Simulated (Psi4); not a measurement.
# GeH3 (SMILES [GeH3]): UB2PLYP/def2-TZVPP (density fitting for correlation)

What is the energy change on altering one bond length of GeH3 at UB2PLYP/def2-TZVPP (density fitting for correlation)? 

The calculation is run with Psi4 1.11.

3 further runs of the same task are left out: 3 set aside as unsound or not needed. Runs told in other sessions of the task aren't counted.

**1. The structure to begin with**

GeH3: 4 atoms, total charge 0, spin state doublet. As SMILES, `[GeH3]`. Geometry: relaxed at PBE0-D4/def2-TZVP.

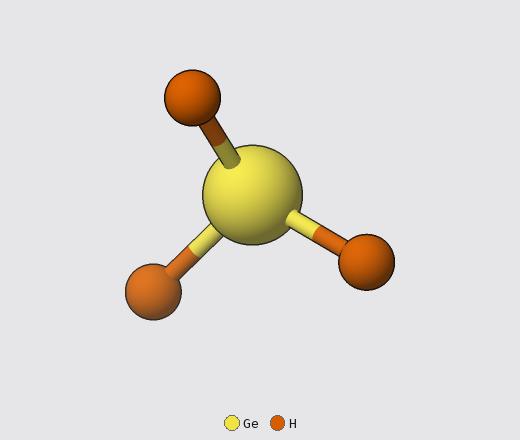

Viewed from a chosen angle; germanium yellow, hydrogen orange.

**2. A single-point energy at UB2PLYP/def2-TZVPP (density fitting for correlation)**

geh3.xyz reads:

```xyz
4
GeH3
Ge     0.214600    -0.125900    -0.249400
H      1.055000     0.109600     1.018300
H     -0.882800    -1.175900    -0.000100
H     -0.386800     1.192200    -0.768800
```

run.py reads:

```python
import psi4

psi4.set_memory(2200000000)
psi4.set_num_threads(1)
psi4.set_output_file('psi4.out', False)

with open('geh3.xyz') as f:
    atoms = ''.join(f.readlines()[2:])
m = psi4.geometry('0 2\n' + atoms + 'symmetry c1\nno_reorient\nno_com')

psi4.set_options({
    'basis': 'def2-TZVPP',
    'reference': 'uks',
    'puream': True,
    'e_convergence': 1e-09,
    'd_convergence': 1e-08,
    'scf_type': 'pk',
    'dft_radial_points': 99,
    'dft_spherical_points': 590,
    'num_frozen_docc': 9,
    'maxiter': 100,
})

E, wfn = psi4.energy('b2plyp', return_wfn=True)
print('E =', round(E, 9))
for k, v in sorted(psi4.core.scalar_variables().items()):
    print(f'{k:45s} {v:18.10f}')
```

Launch:

```console
$ python run.py
```

psi4.out:

```text
Psi4 1.11 release

   => Loading Basis Set <=

    Name: DEF2-TZVPP
    Role: ORBITAL
    Keyword: BASIS

         ---------------------------------------------------------
                                   SCF
                              UKS Reference
                        1 Threads,   2098 MiB Core
         ---------------------------------------------------------

  ==> Geometry <==

    Molecular point group: c1
    Full point group: C1

    Geometry (in Angstrom), charge = 0, multiplicity = 2:

       Center              X                  Y                   Z               Mass
    ------------   -----------------  -----------------  -----------------  -----------------
         GE           0.214600000000    -0.125900000000    -0.249400000000    73.921177761000
         H            1.055000000000     0.109600000000     1.018300000000     1.007825032230
         H           -0.882800000000    -1.175900000000    -0.000100000000     1.007825032230
         H           -0.386800000000     1.192200000000    -0.768800000000     1.007825032230

  Running in c1 symmetry.

  Rotational constants: A =      2.59543  B =      1.35260  C =      1.35258 [cm^-1]
  Rotational constants: A =  77809.04514  B =  40549.99920  C =  40549.46673 [MHz]
  Nuclear repulsion =   33.632092845179443

  Charge       = 0
  Multiplicity = 2
  Electrons    = 35
  Nalpha       = 18
  Nbeta        = 17

  ==> Algorithm <==

  SCF Algorithm Type is PK.
  DIIS enabled.
  MOM disabled.
  Fractional occupation disabled.
  Guess Type is SAD.
  Energy threshold   = 1.00e-09
  Density threshold  = 1.00e-08
  Integral threshold = 1.00e-12

  ==> Primary Basis <==

  Basis Set: DEF2-TZVPP
    Blend: DEF2-TZVPP
    Number of shells: 34
    Number of basis functions: 90
    Number of Cartesian functions: 100
    Spherical Harmonics?: true
    Max angular momentum: 3

  ==> DFT Potential <==

   => LibXC <=

    Version 7.1.2

   => Composite Functional: B2PLYP <=

    B2PLYP Double Hybrid Exchange-Correlation Functional

    Deriv               =              1
    GGA                 =           TRUE
    Meta                =          FALSE

    Exchange Hybrid     =           TRUE
    MP2 Hybrid          =           TRUE

   => Exchange Functionals <=

    0.4700     XC_GGA_X_B88

   => Exact (HF) Exchange <=

    0.5300               HF

   => Correlation Functionals <=

    0.7300     XC_GGA_C_LYP

   => MP2 Correlation <=

    0.2700       MP2

   => LibXC Density Thresholds  <==

    XC_GGA_C_LYP:  1.00E-14
    XC_GGA_X_B88:  1.00E-15

   => Molecular Quadrature <=

    Radial Scheme          =       TREUTLER
    Pruning Scheme         =           NONE
    Nuclear Scheme         =       TREUTLER

    Blocking Scheme        =         OCTREE
    BS radius alpha        =              1
    Pruning alpha          =              1
    Radial Points          =             99
    Spherical Points       =            590
    Total Points           =         222756
    Total Blocks           =           1653
    Max Points             =            256
    Max Functions          =             90
    Weights Tolerance      =       1.00E-15

  ==> Integral Setup <==

  Using in-core PK algorithm.
   Calculation information:
      Number of atoms:                   4
      Number of AO shells:              34
      Number of primitives:             62
      Number of atomic orbitals:       100
      Number of basis functions:        90

      Integral cutoff                 1.00e-12
      Number of threads:                 1

  Performing in-core PK
  Using 16773120 doubles for integral storage.
  We computed 177285 shell quartets total.
  Whereas there are 177310 unique shell quartets.

  ==> DiskJK: Disk-Based J/K Matrices <==

    J tasked:                  Yes
    K tasked:                  Yes
    wK tasked:                  No
    Memory [MiB]:             1061
    Schwarz Cutoff:          1E-12

  Cached 100.0% of DFT collocation blocks in 0.500 [GiB].

  Minimum eigenvalue in the overlap matrix is 6.3347421366E-03.
  Reciprocal condition number of the overlap matrix is 1.3641406650E-03.
    Using symmetric orthogonalization.

  ==> Pre-Iterations <==

  SCF Guess: Superposition of Atomic Densities via on-the-fly atomic UHF (no occupation information).

   -------------------------
    Irrep   Nso     Nmo
   -------------------------
     A         90      90
   -------------------------
    Total      90      90
   -------------------------

  ==> Iterations <==

                        Total Energy        Delta E     RMS |[F,P]|

   @UKS iter SAD: -2074.63452754143873   -2.07463e+03   0.00000e+00
   @UKS iter   1: -2076.80344580469591   -2.16892e+00   3.29633e-02 DIIS/ADIIS
   @UKS iter   2: -2075.66974231497898    1.13370e+00   4.98813e-02 DIIS/ADIIS
   @UKS iter   3: -2078.28229124699510   -2.61255e+00   1.86475e-03 DIIS/ADIIS
   @UKS iter   4: -2078.28921530221896   -6.92406e-03   2.02748e-04 DIIS/ADIIS
   @UKS iter   5: -2078.28938425962860   -1.68957e-04   3.32001e-05 DIIS
   @UKS iter   6: -2078.28939644816319   -1.21885e-05   9.99504e-06 DIIS
   @UKS iter   7: -2078.28939822930352   -1.78114e-06   3.09257e-06 DIIS
   @UKS iter   8: -2078.28939841436340   -1.85060e-07   1.29509e-06 DIIS
   @UKS iter   9: -2078.28939844468368   -3.03203e-08   3.96729e-07 DIIS
   @UKS iter  10: -2078.28939844706156   -2.37787e-09   6.49713e-08 DIIS
   @UKS iter  11: -2078.28939844713796   -7.63976e-11   1.43344e-08 DIIS
   @UKS iter  12: -2078.28939844714068   -2.72848e-12   1.69413e-09 DIIS
  Energy and wave function converged.

  ==> Post-Iterations <==

   Electrons on quadrature grid:
      Nalpha   =   17.9999999767 ; deviation = -2.329e-08
      Nbeta    =   16.9999999920 ; deviation = -8.042e-09
      Ntotal   =   34.9999999687 ; deviation = -3.133e-08

   @Spin Contamination Metric:   2.333773063E-03
   @S^2 Expected:                7.500000000E-01
   @S^2 Observed:                7.523337731E-01
   @S   Expected:                5.000000000E-01
   @S   Observed:                5.000000000E-01

    Orbital Energies [Eh]
    ---------------------

    Alpha Occupied:

       1A   -401.457881     2A    -50.760526     3A    -45.102333
       4A    -45.099473     5A    -45.099473     6A     -6.618851
       7A     -4.712689     8A     -4.706170     9A     -4.706170
      10A     -1.386696    11A     -1.385986    12A     -1.385986
      13A     -1.381918    14A     -1.381917    15A     -0.633024
      16A     -0.406586    17A     -0.406583    18A     -0.263925

    Alpha Virtual:

      19A      0.072569    20A      0.089873    21A      0.089874
      22A      0.188789    23A      0.218114    24A      0.218114
      25A      0.236561    26A      0.236561    27A      0.337860
      28A      0.404062    29A      0.415058    30A      0.415060
      31A      0.461625    32A      0.562735    33A      0.562742
      34A      0.700646    35A      0.761276    36A      0.761279
      37A      0.865695    38A      0.900460    39A      0.900462
      40A      0.983001    41A      1.000811    42A      1.000817
      43A      1.114928    44A      1.114936    45A      1.228842
      46A      1.289060    47A      1.314437    48A      1.314439
      49A      1.424547    50A      1.424554    51A      1.472194
      52A      1.579311    53A      1.593029    54A      1.593035
      55A      2.517611    56A      2.517615    57A      2.566286
      58A      2.741220    59A      2.741221    60A      2.762797
      61A      2.825503    62A      2.825506    63A      3.259300
      64A      3.295605    65A      3.295609    66A      3.419140
      67A      3.419144    68A      3.430739    69A      3.588626
      70A      3.683101    71A      3.683103    72A      3.722811
      73A      3.722815    74A      3.767932    75A      3.826620
      76A      3.917931    77A      3.919477    78A      3.919492
      79A      4.052679    80A      4.060246    81A      4.060259
      82A      4.166184    83A      4.225698    84A      4.225714
      85A      4.454652    86A      4.619184    87A      4.619255
      88A      5.163161    89A      5.163206    90A      6.593147

    Beta Occupied:

       1A   -401.456020     2A    -50.759550     3A    -45.099002
       4A    -45.099002     5A    -45.098952     6A     -6.615335
       7A     -4.705292     8A     -4.705292     9A     -4.704103
      10A     -1.383263    11A     -1.383263    12A     -1.382111
      13A     -1.380454    14A     -1.380454    15A     -0.600885
      16A     -0.396855    17A     -0.396852

    Beta Virtual:

      18A     -0.054487    19A      0.079767    20A      0.103513
      21A      0.103514    22A      0.216118    23A      0.233001
      24A      0.233001    25A      0.240752    26A      0.240752
      27A      0.367901    28A      0.424017    29A      0.424019
      30A      0.427465    31A      0.467055    32A      0.572073
      33A      0.572080    34A      0.702640    35A      0.772503
      36A      0.772505    37A      0.883007    38A      0.907807
      39A      0.907810    40A      1.002869    41A      1.025535
      42A      1.025541    43A      1.127584    44A      1.127593
      45A      1.256134    46A      1.299534    47A      1.326826
      48A      1.326829    49A      1.444735    50A      1.444742
      51A      1.477994    52A      1.587981    53A      1.599860
      54A      1.599865    55A      2.523508    56A      2.523513
      57A      2.575800    58A      2.752297    59A      2.752297
      60A      2.776526    61A      2.831471    62A      2.831473
      63A      3.263561    64A      3.298965    65A      3.298969
      66A      3.423088    67A      3.423092    68A      3.437003
      69A      3.595465    70A      3.685984    71A      3.685987
      72A      3.728444    73A      3.728447    74A      3.770808
      75A      3.833628    76A      3.922814    77A      3.922829
      78A      3.927498    79A      4.057529    80A      4.066040
      81A      4.066053    82A      4.177394    83A      4.228900
      84A      4.228916    85A      4.458771    86A      4.622632
      87A      4.622703    88A      5.167774    89A      5.167819
      90A      6.598271

    Final Occupation by Irrep:
              A
    DOCC [    17 ]
    SOCC [     1 ]
    NA   [    18 ]
    NB   [    17 ]

  @UKS Final Energy: -2078.28939844714068

   => Energetics <=

    Nuclear Repulsion Energy =             33.6320928451794430
    One-Electron Energy =               -2963.5269653496607134
    Two-Electron Energy =                 889.7152762945291897
    DFT Exchange-Correlation Energy =     -38.1098022371889300
    Empirical Dispersion Energy =           0.0000000000000000
    VV10 Nonlocal Energy =                  0.0000000000000000
    Total Energy =                      -2078.2893984471406839

  UHF NO Occupations:
  HONO-2 :   16  A 1.9998823
  HONO-1 :   17  A 1.9991088
  HONO-0 :   18  A 1.0000000
  LUNO+0 :   19  A 0.0008912
  LUNO+1 :   20  A 0.0001177
  LUNO+2 :   21  A 0.0001177
  LUNO+3 :   22  A 0.0000166

Computation Completed

Properties will be evaluated at   0.000000,   0.000000,   0.000000 [a0]

Properties computed using the SCF density matrix

 Multipole Moments:

 ------------------------------------------------------------------------------------
     Multipole            Electronic (a.u.)      Nuclear  (a.u.)        Total (a.u.)
 ------------------------------------------------------------------------------------

 L = 1.  Multiply by 2.5417464519 to convert [e a0] to [Debye]
 Dipole X            :        -12.5512146           12.5715920            0.0203774
 Dipole Y            :          7.3634771           -7.3754121           -0.0119349
 Dipole Z            :         14.5865686          -14.6102286           -0.0236600
 Magnitude           :                                                    0.0334287

 ------------------------------------------------------------------------------------

	total time  =         12 seconds =       0.20 minutes

   => Loading Basis Set <=

    Name: (DEF2-TZVPP AUX)
    Role: RIFIT
    Keyword: DF_BASIS_MP2

	 --------------------------------------------------------
	                          DF-MP2
	      2nd-Order Density-Fitted Moller-Plesset Theory
	              UMP2 Wavefunction,   1 Threads

	 --------------------------------------------------------

	 --------------------------------------------------------
	                 NBF =    90, NAUX =   249
	 --------------------------------------------------------
	   CLASS    FOCC     OCC    AOCC    AVIR     VIR    FVIR
	   ALPHA       9      18       9      72      72       0
	    BETA       9      17       8      73      73       0
	 --------------------------------------------------------

	-----------------------------------------------------------
	 ==================> DF-MP2 Energies <====================
	-----------------------------------------------------------
	 Reference Energy          =   -2078.2893984471406839 [Eh]
	 Singles Energy            =      -0.0000000000000000 [Eh]
	 Same-Spin Energy          =      -0.0814726485870718 [Eh]
	 Opposite-Spin Energy      =      -0.2243112786585366 [Eh]
	 Correlation Energy        =      -0.3057839272456083 [Eh]
	 Total Energy              =   -2078.5951823743862406 [Eh]
	-----------------------------------------------------------
	 ================> DF-SCS-MP2 Energies <==================
	-----------------------------------------------------------
	 SCS Same-Spin Scale       =       0.3333333333333333 [-]
	 SCS Opposite-Spin Scale   =       1.2000000000000000 [-]
	 SCS Same-Spin Energy      =      -0.0271575495290239 [Eh]
	 SCS Opposite-Spin Energy  =      -0.2691735343902439 [Eh]
	 SCS Correlation Energy    =      -0.2963310839192678 [Eh]
	 SCS Total Energy          =   -2078.5857295310597692 [Eh]
	-----------------------------------------------------------

    B2PLYP Energy Summary
    ---------------------
    DFT Reference Energy                  = -2078.2893984471406839
    Scaled MP2 Correlation                =    -0.0825616603563143
    @Final double-hybrid DFT total energy = -2078.3719601074972161

	total time  =          1 seconds =       0.02 minutes
```

The script printed:

```text
E = -2078.371960107
B2PLYP DOUBLE-HYBRID CORRECTION ENERGY             -0.0825616604
B2PLYP TOTAL ENERGY                             -2078.3719601075
CURRENT ENERGY                                  -2078.3719601075
CURRENT REFERENCE ENERGY                        -2078.2893984471
DD SOLVATION ENERGY                                 0.0000000000
DFT FUNCTIONAL TOTAL ENERGY                     -2078.2893984471
DFT TOTAL ENERGY                                -2078.3719601075
DFT VV10 ENERGY                                     0.0000000000
DFT XC ENERGY                                     -38.1098022372
DOUBLE-HYBRID CORRECTION ENERGY                    -0.0825616604
GRID ELECTRONS ALPHA                               17.9999999767
GRID ELECTRONS BETA                                16.9999999920
GRID ELECTRONS TOTAL                               34.9999999687
NUCLEAR REPULSION ENERGY                           33.6320928452
ONE-ELECTRON ENERGY                             -2963.5269653497
PCM POLARIZATION ENERGY                             0.0000000000
PE ENERGY                                           0.0000000000
SCF ITERATION ENERGY                            -2078.2893984471
SCF ITERATIONS                                     12.0000000000
SCF TOTAL ENERGY                                -2078.2893984471
TWO-ELECTRON ENERGY                               889.7152762945
XC GRID RADIAL POINTS                              99.0000000000
XC GRID SPHERICAL POINTS                          590.0000000000
XC GRID TOTAL POINTS                           222756.0000000000
```

It took 14 s on 1 thread of Intel Xeon Platinum 8488C (Sapphire Rapids), shared host; peak memory 0.89 GiB.

(Continued in part 2 of 2.)
